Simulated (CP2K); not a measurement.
# revPBE-D3(BJ)/TZV2P-MOLOPT-PBE-GTH (core potential) run of C2H7NSi (SMILES C=C[SiH2]N)

Aim: the energy change on altering one bond length of C2H7NSi at revPBE-D3(BJ)/TZV2P-MOLOPT-PBE-GTH (core potential), from 2 runs. 

Program for the calculation: CP2K 2026.2.

**1. The structure to begin with**

C2H7NSi: 11 atoms, total charge 0, spin state singlet. SMILES: `C=C[SiH2]N`. The coordinates come from a PBE0-D4/def2-TZVP relaxation. This is one conformer, not always the lowest.

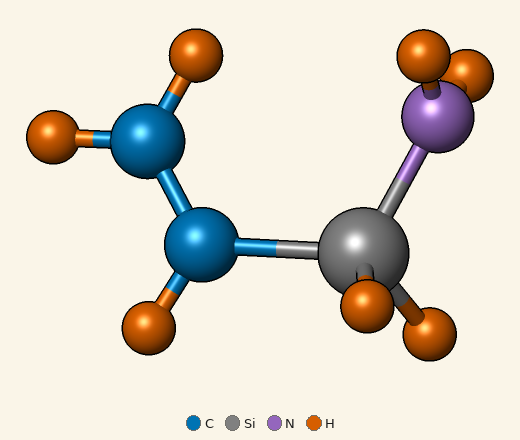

Viewed from a chosen angle; carbon blue, silicon grey, nitrogen purple, hydrogen orange.

**2. A single-point energy at revPBE-D3(BJ)/TZV2P-MOLOPT-PBE-GTH (core potential)**

molecule.xyz reads:

```xyz
11

C     -0.676100     1.337000    -0.945000
C      0.089300     1.208600     0.135100
Si     0.596500    -0.444500     0.832600
N      0.002900    -1.803700    -0.028600
H     -0.967100     2.304600    -1.344700
H     -1.046800     0.465600    -1.479100
H      0.433000     2.116700     0.631600
H      0.099500    -0.536600     2.232600
H      2.083200    -0.516700     0.836000
H      0.404900    -2.086000    -0.906300
H     -0.953800    -2.102100     0.056300
```

molecule.inp reads:

```
&GLOBAL
 PROJECT_NAME molecule
 RUN_TYPE ENERGY
 PRINT_LEVEL MEDIUM
&END

&FORCE_EVAL
 METHOD QS
 &DFT
  BASIS_SET_FILE_NAME BASIS_MOLOPT_UZH
  POTENTIAL_FILE_NAME POTENTIAL_UZH
  &QS
   METHOD GPW
   EPS_DEFAULT 1.0E-10
  &END
  &MGRID
   CUTOFF 400
   REL_CUTOFF 50
   NGRIDS 4
  &END
  &POISSON
   PERIODIC NONE
   POISSON_SOLVER MULTIPOLE
  &END
  &SCF
   SCF_GUESS ATOMIC
   EPS_SCF 1.0E-06
   MAX_SCF 150
   ADDED_MOS 5
   &DIAGONALIZATION
    ALGORITHM STANDARD
   &END
   &MIXING
    METHOD BROYDEN_MIXING
    ALPHA 0.3
    NBUFFER 8
   &END
  &END
  &XC
   &XC_FUNCTIONAL
    &PBE
     PARAMETRIZATION REVPBE
    &END
   &END
   &VDW_POTENTIAL
    POTENTIAL_TYPE PAIR_POTENTIAL
    &PAIR_POTENTIAL
     TYPE DFTD3(BJ)
     PARAMETER_FILE_NAME dftd3.dat
     REFERENCE_FUNCTIONAL revPBE
     R_CUTOFF 15
    &END
   &END
  &END
  &PRINT
   &MOMENTS
    PERIODIC F
    REFERENCE COM
    MAX_MOMENT 1
   &END
   &MO ON
    ENERGIES T
    OCCUPATION_NUMBERS T
    NDIGITS 6
    &EACH
     QS_SCF 0
    &END
    ADD_LAST NUMERIC
   &END
   &HIRSHFELD OFF
   &END
  &END
 &END
 &SUBSYS
  &CELL
   ABC 10.1 11.4 10.7
   PERIODIC NONE
  &END
  &TOPOLOGY
   COORD_FILE_NAME molecule.xyz
   COORD_FILE_FORMAT XYZ
   &CENTER_COORDINATES
   &END
  &END
  &KIND C
   BASIS_SET TZV2P-MOLOPT-PBE-GTH-q4
   POTENTIAL GTH-PBE-q4
  &END
  &KIND Si
   BASIS_SET TZV2P-MOLOPT-PBE-GTH-q4
   POTENTIAL GTH-PBE-q4
  &END
  &KIND N
   BASIS_SET TZV2P-MOLOPT-PBE-GTH-q5
   POTENTIAL GTH-PBE-q5
  &END
  &KIND H
   BASIS_SET TZV2P-MOLOPT-PBE-GTH-q1
   POTENTIAL GTH-PBE-q1
  &END
 &END
&END
```

Run with:

```console
$ OMP_NUM_THREADS=1 cp2k.psmp molecule.inp > molecule.out
```

The program printed:

```text
CP2K| version string:                                       CP2K version 2026.2
 CP2K| Input file name                                              molecule.inp

 GLOBAL| Basis set file name                                    BASIS_MOLOPT_UZH
 GLOBAL| Potential file name                                       POTENTIAL_UZH
 GLOBAL| Coordinate file name                                       molecule.xyz
 GLOBAL| Method name                                                        CP2K
 GLOBAL| Project name                                                   molecule
 GLOBAL| Run type                                                         ENERGY
 GLOBAL| FFT library                                                       FFTW3
 GLOBAL| Diagonalization library                                       ScaLAPACK
 GLOBAL| Global print level                                               MEDIUM
 GLOBAL| Total number of message passing processes                             1
 GLOBAL| Number of threads for this process                                    1
 GLOBAL| CPU model name                                                  UNKNOWN

 CELL| Volume [angstrom^3]:                                          1231.998000
 CELL| Vector a [angstrom]:      10.100     0.000     0.000   |a| =    10.100000
 CELL| Vector b [angstrom]:       0.000    11.400     0.000   |b| =    11.400000
 CELL| Vector c [angstrom]:       0.000     0.000    10.700   |c| =    10.700000
 CELL| Angle (b,c), alpha [degree]:                                    90.000000
 CELL| Angle (a,c), beta  [degree]:                                    90.000000
 CELL| Angle (a,b), gamma [degree]:                                    90.000000
 CELL| Numerically orthorhombic:                                             YES
 CELL| Periodicity                                                          NONE

 GENERATE|  Preliminary Number of Bonds generated:                             0
 GENERATE|  Achieved consistency in connectivity generation.

 PW_GRID| Information for grid number                                          1
 PW_GRID| Cutoff [a.u.]                                                     24.5
 PW_GRID| spherical cutoff:                                                   NO
 PW_GRID|   Bounds   1              0      49                Points:          50
 PW_GRID|   Bounds   2              0      49                Points:          50
 PW_GRID|   Bounds   3              0      49                Points:          50
 PW_GRID| Volume element (a.u.^3)  0.6651E-01     Volume (a.u.^3)      8313.9347
 PW_GRID| Grid span                                                    HALFSPACE

 DFT| Spin restricted Kohn-Sham (RKS) calculation                            RKS
 DFT| Multiplicity                                                             1
 DFT| Number of spin states                                                    1
 DFT| Charge                                                                   0
 DFT| Self-interaction correction (SIC)                                       NO
 DFT| Cutoffs: density                                              1.000000E-10
 DFT|          gradient                                             1.000000E-10
 DFT|          tau                                                  1.000000E-10
 DFT|          cutoff_smoothing_range                               0.000000E+00
 DFT| XC density smoothing                                                  NONE
 DFT| XC derivatives                                                          PW

 FUNCTIONAL| PBE:

 vdW POTENTIAL|                                                   Pair Potential
 vdW POTENTIAL|          DFT-D3 (Version 3.1)
 vdW POTENTIAL|          Potential Form: S. Grimme et al, JCP 132: 154104 (2010)
 vdW POTENTIAL|          BJ Damping: S. Grimme et al, JCC 32: 1456 (2011)
 vdW POTENTIAL|          Cutoff Radius [Bohr]:                             28.35
 vdW POTENTIAL|          s6 Scaling Factor:                               1.0000
 vdW POTENTIAL|          a1 Damping Factor:                               0.5238
 vdW POTENTIAL|          s8 Scaling Factor:                               2.3550
 vdW POTENTIAL|          a2 Damping Factor:                               3.5016
 vdW POTENTIAL|          Cutoff for CN calculation:                   0.1000E-05

 QS| Method:                                                                 GPW
 QS| Density plane wave grid type                        NON-SPHERICAL FULLSPACE
 QS| Number of grid levels:                                                    4
 QS| Density cutoff [a.u.]:                                                200.0
 QS| Multi grid cutoff [a.u.]: 1) grid level                               200.0
 QS|                           2) grid level                                66.7
 QS|                           3) grid level                                22.2
 QS|                           4) grid level                                 7.4
 QS| Grid level progression factor:                                          3.0
 QS| Relative density cutoff [a.u.]:                                        25.0
 QS| Interaction thresholds: eps_pgf_orb:                                1.0E-05
 QS|                         eps_filter_matrix:                          0.0E+00
 QS|                         eps_core_charge:                            1.0E-12
 QS|                         eps_rho_gspace:                             1.0E-10
 QS|                         eps_rho_rspace:                             1.0E-10
 QS|                         eps_gvg_rspace:                             1.0E-05
 QS|                         eps_ppl:                                    1.0E-02
[... 159 lines left out ...]
  Step     Update method      Time    Convergence         Total energy    Change
[... 1 line left out ...]
  Decoupling Energy:                                               0.0000082241
[... 1 line left out ...]
  Decoupling Energy:                                               0.0000119254
[... 1 line left out ...]
  Decoupling Energy:                                               0.0000229057
[... 1 line left out ...]
  Decoupling Energy:                                               0.0000385243
[... 1 line left out ...]
  Decoupling Energy:                                               0.0000473873
[... 1 line left out ...]
  Decoupling Energy:                                               0.0000549838
[... 1 line left out ...]
  Decoupling Energy:                                               0.0000702071
[... 1 line left out ...]
  Decoupling Energy:                                               0.0000745685
[... 1 line left out ...]
  Decoupling Energy:                                               0.0000799243
[... 1 line left out ...]
  Decoupling Energy:                                               0.0000797934
[... 1 line left out ...]
  Decoupling Energy:                                               0.0000795733
[... 1 line left out ...]
  Decoupling Energy:                                               0.0000795585
[... 1 line left out ...]
  Decoupling Energy:                                               0.0000796047
[... 1 line left out ...]
  Decoupling Energy:                                               0.0000796053
[... 1 line left out ...]
  Decoupling Energy:                                               0.0000795948
[... 1 line left out ...]
  Decoupling Energy:                                               0.0000796054
[... 1 line left out ...]
  Decoupling Energy:                                               0.0000796033
[... 1 line left out ...]
  Decoupling Energy:                                               0.0000795897
[... 1 line left out ...]
  Decoupling Energy:                                               0.0000795836
[... 1 line left out ...]
  Decoupling Energy:                                               0.0000795843
[... 1 line left out ...]
  Decoupling Energy:                                               0.0000795859
[... 1 line left out ...]
  Decoupling Energy:                                               0.0000795881
[... 1 line left out ...]
  Decoupling Energy:                                               0.0000795883
[... 2 lines left out ...]
  *** SCF run converged in    23 steps ***

  Electronic density on regular grids:        -24.0000000000        0.0000000000
  Core density on regular grids:               23.9999999979       -0.0000000021
  Total charge density on r-space grids:       -0.0000000021
  Total charge density g-space grids:          -0.0000000021

  Overlap energy of the core charge distribution:               0.00000224764730
  Self energy of the core charge distribution:                -71.61346399024860
  Core Hamiltonian energy:                                     21.49352616304668
  Hartree energy:                                              30.47958990346286
  Exchange-correlation energy:                                 -9.81418333451823
  Dispersion energy:                                           -0.02027705642533

  Total energy:                                               -29.47480606703532

 MO| EIGENVALUES AND OCCUPATION NUMBERS
 MO|
 MO|  Index      Eigenvalue [a.u.]        Eigenvalue [eV]             Occupation
 MO|      1              -0.771743             -21.000203               2.000000
 MO|      2              -0.687785             -18.715572               2.000000
 MO|      3              -0.523194             -14.236822               2.000000
[... 13 lines of this table left out ...]
 MO|     17               0.069502               1.891248               0.000000
 MO| Sum:                                                              24.000000
 MO| E(Fermi):           -0.217144 a.u.         -5.908782 eV
 MO| Band gap:            0.175256 a.u.          4.768964 eV

 !-----------------------------------------------------------------------------!
                     Mulliken Population Analysis

 #  Atom  Element  Kind  Atomic population                           Net charge
       1     C        1          4.012193                             -0.012193
       2     C        1          3.978212                              0.021788
       3     Si       2          3.493193                              0.506807
[... 7 lines of this table left out ...]
      11     H        4          0.948292                              0.051708
 # Total charge                             24.000000                 -0.000000

 !-----------------------------------------------------------------------------!

 ELECTRIC/MAGNETIC MOMENTS
  Reference Point [Bohr]              8.81693934     10.38560855      9.74112604
  Charges
    Electronic=    -24.00000000    Core=    24.00000000    Total=    -0.00000000
  Dipoles are based on the traditional operator.
  Dipole moment [Debye]
    X= -0.7808419E+00 Y= -0.8349685E-01 Z= -0.1109400E+01  Total=      1.3592111

 ENERGY| Total FORCE_EVAL ( QS ) energy [hartree]            -29.474806067035317

 MEMORY| Estimated peak process memory [MiB]                                1742

 -------------------------------------------------------------------------------
 ----                             MULTIGRID INFO                            ----
 -------------------------------------------------------------------------------
 count for grid        1:          41883          cutoff [a.u.]          200.00
 count for grid        2:          30545          cutoff [a.u.]           66.67
 count for grid        3:          19114          cutoff [a.u.]           22.22
 count for grid        4:           7790          cutoff [a.u.]            7.41
 total gridlevel count  :          99332

 -------------------------------------------------------------------------------
 -                                                                             -
 -                                T I M I N G                                  -
 -                                                                             -
 -------------------------------------------------------------------------------
 SUBROUTINE                       CALLS  ASD         SELF TIME        TOTAL TIME
                                MAXIMUM       AVERAGE  MAXIMUM  AVERAGE  MAXIMUM
 CP2K                                 1  1.0    0.164    0.164   41.864   41.864
 qs_energies                          1  2.0    0.000    0.000   41.081   41.081
 scf_env_do_scf                       1  3.0    0.000    0.000   40.419   40.419
 scf_env_do_scf_inner_loop           23  4.0    0.002    0.002   40.419   40.419
 qs_ks_update_qs_env                 23  5.0    0.000    0.000   29.694   29.694
 rebuild_ks_matrix                   23  6.0    0.000    0.000   29.691   29.691
 qs_ks_build_kohn_sham_matrix        23  7.0    0.002    0.002   29.691   29.691
 qs_vxc_create                       23  8.0    0.000    0.000   22.681   22.681
 xc_vxc_pw_create                    23  9.0    0.241    0.241   22.681   22.681
 fft_wrap_pw1pw2                    419 10.1    0.006    0.006   20.781   20.781
 fft_wrap_pw1pw2_200                278 11.4    2.756    2.756   20.277   20.277
 xc_rho_set_and_dset_create          23 10.0    0.167    0.167   14.326   14.326
 fft3d_s                            420 12.1   11.173   11.173   11.180   11.180
 xc_pw_derive                       138 11.0    0.001    0.001   11.112   11.112
 xc_functional_eval                  23 11.0    0.000    0.000    9.363    9.363
 -------------------------------------------------------------------------------

 -------------------------------------------------------------------------------
```

It took 42 s on 1 thread of Arm Neoverse V2, shared host; peak memory 1.7 GiB.

(Continued in part 2 of 2.)
